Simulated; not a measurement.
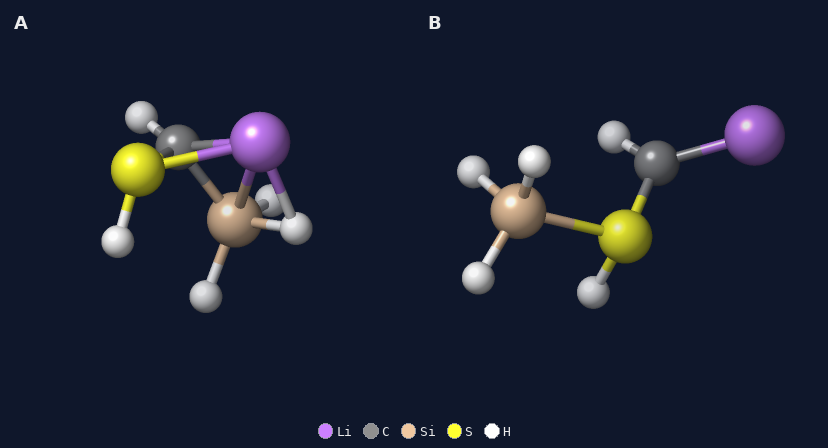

2 stationary structures of one formula. Geometries: PBE0-D4/def2-TZVP. Electronic energies: RHF-CCSD(T) (frozen core)/def2-TZVPP, without zero-point energy. No frequency run is at hand to confirm each as a minimum. Each is one conformer, not always the lowest.

> Rank them by energy, lowest first.

A is lowest; B lies 271.8 kJ/mol above it.

Give E(B) − E(A) in kJ/mol at these levels too: B3LYP-D4/def2-TZVPP; RHF-CCSD(T) (frozen core)/def2-TZVPP; PBE-D4/def2-TZVPP; ωB97M-V/def2-TZVPP; r2SCAN-D4/def2-TZVPP; PBE0-D4/def2-TZVP; PBE0-D4/def2-TZVPP.

```
                               level  E(B) − E(A) (kJ/mol)
                 B3LYP-D4/def2-TZVPP                +255.4
RHF-CCSD(T) (frozen core)/def2-TZVPP                +271.8
                   PBE-D4/def2-TZVPP                +245.4
                  ωB97M-V/def2-TZVPP                +277.2
                r2SCAN-D4/def2-TZVPP                +257.6
                   PBE0-D4/def2-TZVP                +262.2
                  PBE0-D4/def2-TZVPP                +263.3
```

Timing: 14 timed runs behind this (inputs of 9 atoms) took 2.5 to 45 s of wall time each (median 4.7 s), on 2 threads of Intel Xeon Platinum 8175M. Of these: PBE-D4/def2-TZVPP (2 runs), 2.5 to 2.8 s each; CCSD(T)/def2-TZVPP (2 runs), 42 to 45 s each. Each time covers all that its run computed. The hosts were shared, and the program was a development build.
